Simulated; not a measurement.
# GaSbAs2: single-point calculation

GaSbAs2 (4 atoms in the cell), computed with DFT PBEsol, scalar-relativistic, plane waves, PAW, no spin polarisation.

Figures and captions count atoms from 1; the log counts them from 0 in places.

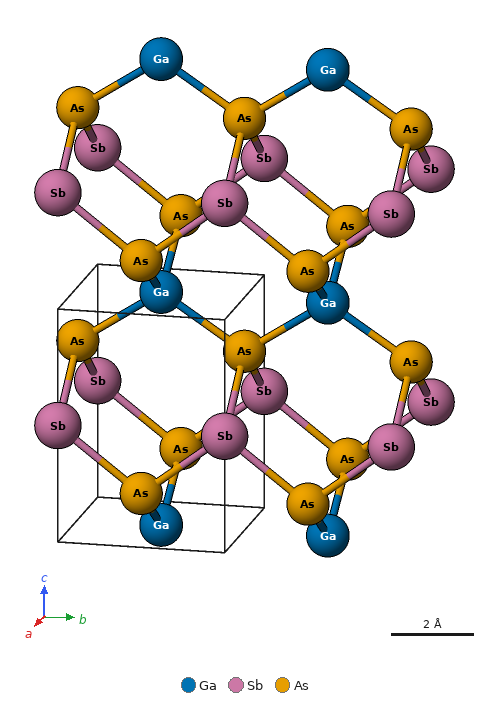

Fig. 1: The structure (ball-and-stick view of the cell of the calculation, repeated 1 × 2 × 2, seen slightly off an axis). An atom can appear more than once, as a periodic image. Near neighbours in the periodic cell (some may lie outside the picture): Ga has 4 As at 2.51 Å; Sb has 4 As at 2.64 Å; As has 2 Ga at 2.51 Å and 2 Sb at 2.64 Å.

**Input**
```yaml
crystal:
  lattice:
    - [4.2048019925, 0.0, 0.0]
    - [0.0, 4.2048019925, 0.0]
    - [0.0, 0.0, 5.9336437068]
  atoms:
    - { symbol: Ga, position: [0.5, 0.5, 0.0] }
    - { symbol: Sb, position: [0.0, 0.0, 0.5] }
    - { symbol: As, position: [0.5, 0.0, 0.768475] }
    - { symbol: As, position: [0.0, 0.5, 0.231525] }
basis:
  ecutwfc: 420
kpoints:
  mp_grid: { grid: [4, 4, 4] }
hamiltonian:
  xc: pbesol
scf:
  occupations: { method: gaussian, width: 0.1 }
output:
  forces: true
  stress: true
  eigenvalues: true
```

Launched with:
```bash
dft run input.yaml --threads 4 --pin off --max-ram 12288MiB --backend cpu --events-out ev --progress --plain --runs-dir out
```

**What the program printed**
```
Engine: dft, x86_64-unknown-linux-gnu
Pseudopotentials: kind: paw
Pseudopotential: Ga, paw, valence charge 13, recommended cutoff 420 eV (normal), Ga.paw
Pseudopotential: Sb, paw, valence charge 15, recommended cutoff 420 eV (normal), Sb.paw
Pseudopotential: As, paw, valence charge 15, recommended cutoff 420 eV (normal), As.paw
Functional definition: PBEsol
  exchange = pbesol_x
  correlation = pbesol_c
Crystal: 4 atoms, lattice volume = 104.909 Å³
Basis set: ecut = 420 eV, 1999 PW (Γ), exchange–correlation on 60×60×80 points (8 copies of the dense FFT grid, shifted against one another)
Bands: 35, of which v1, the nominal top of the filled ones, is band 29 counted from 1 (28 counted from 0)
Symmetry: 8 space group operations
Space group: P-4m2 (ITA 115), of the structure as read, at distance tolerance 4.7e-5 Å
k-points: 18 of 64 (time reversal used)
Non-local potential: Ga, projectors of the file, l = 0: 2, l = 1: 2, l = 2: 3, l = 3: 1
Non-local potential: Sb, projectors of the file, l = 0: 2, l = 1: 2, l = 2: 2, l = 3: 2
Non-local potential: As, projectors of the file, l = 0: 2, l = 1: 2, l = 2: 3, l = 3: 1
PAW form: soft (Blöchl's): semilocal exchange-correlation on the pseudo side does not see the compensation charge
PAW frozen core: Ga, regenerated for the run's functional, and the local potential with it (the file was generated under x = pbe(κ = 0.804, μ = 0.2195149727645171), c = pbe(β = 0.06672455060314922))
PAW frozen core: Sb, regenerated for the run's functional, and the local potential with it (the file was generated under x = pbe(κ = 0.804, μ = 0.2195149727645171), c = pbe(β = 0.06672455060314922))
PAW frozen core: As, regenerated for the run's functional, and the local potential with it (the file was generated under x = pbe(κ = 0.804, μ = 0.2195149727645171), c = pbe(β = 0.06672455060314922))
PAW one-centre angular grid: Ga, 590 points (default); XC on 64 Gauss nodes
PAW one-centre angular grid: Sb, 590 points (default); XC on 64 Gauss nodes
PAW one-centre angular grid: As, 590 points (default); XC on 64 Gauss nodes
Initial density: superposition of atomic densities (neutral atoms: chi_scale 0, normalization atom), corrected by the library's trained network
Initial wavefunctions: pseudopotential atomic-orbital guess
Functional: x = pbesol(κ = 0.804, μ = 0.12345679012345678), c = pbesol(β = 0.046)
SCF iter   1: F=—  HF=-19776.584872 eV  |F-HF|=—  |Δ(HF+E_count)|=         —  Δρ=4.19e-3  dr2=3.96e-2  ethr=1.77e-3  ⟨swp⟩=6.7  Hψ=2573  notcnv=0
preconditioner: auto → LDOS  [insulator: Δε(μ)=0.140 eV  Ē_g=12.047 eV  σ=0.100 eV  W_gap=0.68  n_scr=28 (ndim 8)  ℏωp=19.2 eV  f_vac=0.061  D(μ)=2.16/eV (n_scr^D=14)  ε∞_Penn≈3.5  β→1.0]
SCF iter   2: F=—  HF=-19776.569257 eV  |F-HF|=—  |Δ(HF+E_count)|=   1.56e-2  Δρ=2.08e-3  dr2=4.07e-3  ethr=6.82e-5  ⟨swp⟩=2.0  Hψ=1381  notcnv=0  defer=17
SCF iter   3: F=—  HF=-19776.568790 eV  |F-HF|=—  |Δ(HF+E_count)|=   4.68e-4  Δρ=9.91e-4  dr2=1.45e-3  ethr=7.02e-6  ⟨swp⟩=2.0  Hψ=1142  notcnv=0  defer=17
SCF iter   4: F=—  HF=-19776.567918 eV  |F-HF|=—  |Δ(HF+E_count)|=   8.72e-4  Δρ=4.33e-4  dr2=3.48e-4  ethr=2.50e-6  ⟨swp⟩=2.0  Hψ=863  notcnv=0  defer=17
SCF iter   5: F=—  HF=-19776.567789 eV  |F-HF|=—  |Δ(HF+E_count)|=   1.28e-4  Δρ=1.07e-4  dr2=2.94e-5  ethr=6.00e-7  ⟨swp⟩=2.0  Hψ=1141  notcnv=0  defer=17
SCF iter   6: F=—  HF=-19776.567780 eV  |F-HF|=—  |Δ(HF+E_count)|=   9.63e-6  Δρ=3.08e-5  dr2=1.42e-6  ethr=5.07e-8  ⟨swp⟩=2.0  Hψ=871  notcnv=0  defer=17
SCF iter   7: F=—  HF=-19776.567780 eV  |F-HF|=—  |Δ(HF+E_count)|=   8.53e-8  Δρ=8.78e-6  dr2=1.57e-7  ethr=2.45e-9  ⟨swp⟩=2.0  Hψ=1141  notcnv=0  defer=17
SCF iter   8: F=-19776.567780 eV  HF=-19776.567780 eV  |F-HF|=4.75e-9  |Δ(HF+E_count)|=   2.35e-8  Δρ=2.22e-6  dr2=8.14e-9  ethr=1.72e-10  ⟨swp⟩=8.5  Hψ=2504  notcnv=0
SCF 1 converged in 8 iterations: F = -19776.567780 eV  dr2 = 8.14e-9
  greatest PAW one-centre occupation: 0.999 electrons in one spin orbital (limit 2), on the As atom at site 2 (counted from 0), in its partial waves of l = 2
SCF converged after 8 iterations
Free energy (F): -19776.567780 eV
Harris-Foulkes:  -19776.567780 eV  (|F-HF|=4.75e-9)
Internal energy: -19776.554417 eV  (E = F + TS)
E sigma→0 (E₀):  -19776.561099 eV
Entropy (-TS):   -0.013363 eV (-3.341 meV/atom)
Fermi energy:    8.870388 eV
--- Per-component energies (eV) ---
  E_band       = -781.838859
  E_kinetic    = 530.594073
  E_local      = -7715.263139  (includes V_loc(G=0)·N_el)
  E_nonlocal   = -547.109611
  E_hartree    = 3851.880125
  E_xc         = -363.620285
  E_vxc        = -313.348531  (∫ρ·V_xc dr)
  E_paw        = -10033.578056  (= ΣΔE_a)
  E_vpaw       = -440.478099  (= ΣTr[D̂ρ^β])
  E_aug_tail   = -0.000088  (compensation charges beyond the density's cutoff)
  E_ewald      = -5502.585128
  E_core_change = 3.127692  (= ΣΔE_core)
  E_smearing   = -0.013363  (= −TS)
  E_closure    = 0.000000  (closes the sum)
  Σ components = -19776.567780   (vs F -19776.567780, Δ=0.00e0)
--- Forces (eV/Å), atoms counted from 1 ---
  atom   1  Ga     0.00000000     0.00000000     0.00000000
  atom   2  Sb    -0.00000000     0.00000000     0.00000000
  atom   3  As     0.00000000     0.00000000     0.95445342
  atom   4  As     0.00000000     0.00000000    -0.95445342
  max |Σ_I F_I| component: 6.94e-17 eV/Å
--- Stress (GPa, compression-positive) ---
        3.505635       0.000000      -0.000000
        0.000000       3.505635       0.000000
       -0.000000       0.000000       3.220134
  P = ⅓ Tr σ = 3.4105 GPa (34.105 kbar)
--- Band table (eV; the first three rows and the last of 18) ---
  k-point 0: bands = ["-27.4995", "-27.4995", "-27.4968", "-27.4964", "-27.4687", "-27.4680", "-27.4582", "-27.4582", "-27.4523", "-27.4521", "-20.9772", "-20.9531", "-20.9469", "-20.9469", "-20.9181", "-6.9180", "-6.8645", "-6.8645", "-6.8370", "-6.7971", "-5.1560", "-2.6913", "-0.4253", "4.4912", "4.4912", "5.8827", "6.7498", "7.0419", "7.0419", "8.3506", "8.6636", "9.9742", "9.9742", "10.3348", "13.8263"]
  k-point 1: bands = ["-27.4995", "-27.4995", "-27.4968", "-27.4964", "-27.4686", "-27.4681", "-27.4582", "-27.4582", "-27.4523", "-27.4521", "-20.9773", "-20.9531", "-20.9469", "-20.9469", "-20.9181", "-6.9223", "-6.8647", "-6.8647", "-6.8368", "-6.7971", "-4.9626", "-3.3007", "0.4041", "4.4225", "4.6958", "4.6958", "6.4495", "6.4495", "7.7432", "8.7310", "9.0271", "9.9404", "10.7966", "10.7966", "14.4894"]
  k-point 2: bands = ["-27.4995", "-27.4995", "-27.4968", "-27.4964", "-27.4684", "-27.4683", "-27.4582", "-27.4582", "-27.4523", "-27.4521", "-20.9772", "-20.9531", "-20.9469", "-20.9469", "-20.9181", "-6.9262", "-6.8648", "-6.8648", "-6.8366", "-6.7971", "-4.6114", "-3.9344", "1.4005", "3.2331", "5.0673", "5.0673", "5.7951", "5.7951", "8.2098", "8.5983", "9.6895", "10.0639", "11.8405", "11.8405", "13.4734"]
  k-point 17: bands = ["-27.4999", "-27.4989", "-27.4959", "-27.4959", "-27.4686", "-27.4686", "-27.4589", "-27.4582", "-27.4515", "-27.4515", "-20.9627", "-20.9564", "-20.9515", "-20.9515", "-20.9154", "-6.9077", "-6.9077", "-6.8367", "-6.8246", "-6.8113", "-2.6664", "-2.6664", "-1.6104", "1.2640", "3.4219", "3.9469", "3.9469", "4.5211", "10.0499", "10.8165", "10.8165", "11.7468", "12.0696", "12.0696", "12.0882"]
```

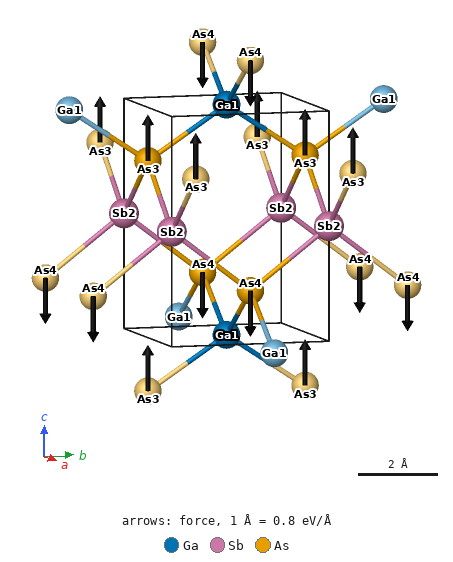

Fig. 2: Forces on the atoms as black arrows (ball-and-stick view of the cell of the calculation, seen slightly off an axis; neighbours outside the cell are drawn fainter; atoms are numbered from 1 in the order of the input). The largest act on As3, As4 (0.95 eV/Å). The geometry is not a stationary point of this energy.

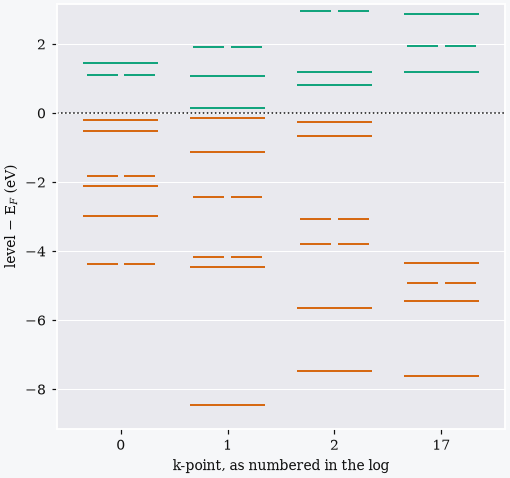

Fig. 3: Kohn–Sham levels near the Fermi level (dotted) at the few k-points that the log prints; levels within 0.02 eV of each other stand side by side. The system is metallic on the full mesh.

**Key numbers**

| quantity | value |
| --- | --- |
| outcome | converged |
| space group (tolerance 0.01 Å) | P-4m2 (115) |
| electrons treated | 58 |
| free energy | −19776.5678 eV |
| Fermi energy | 8.870 eV |
| gap on the k-point mesh | none (metallic) |
| pressure | 3.41 GPa |
| largest force (length of the vector) | 0.954 eV/Å |
| hardware | 4 threads of Intel Xeon (Granite Rapids), 192 GiB of memory available, shared host |
| wall time | 1.1 s (CPU time 3.5 s) |
| peak memory | 0.45 GiB |
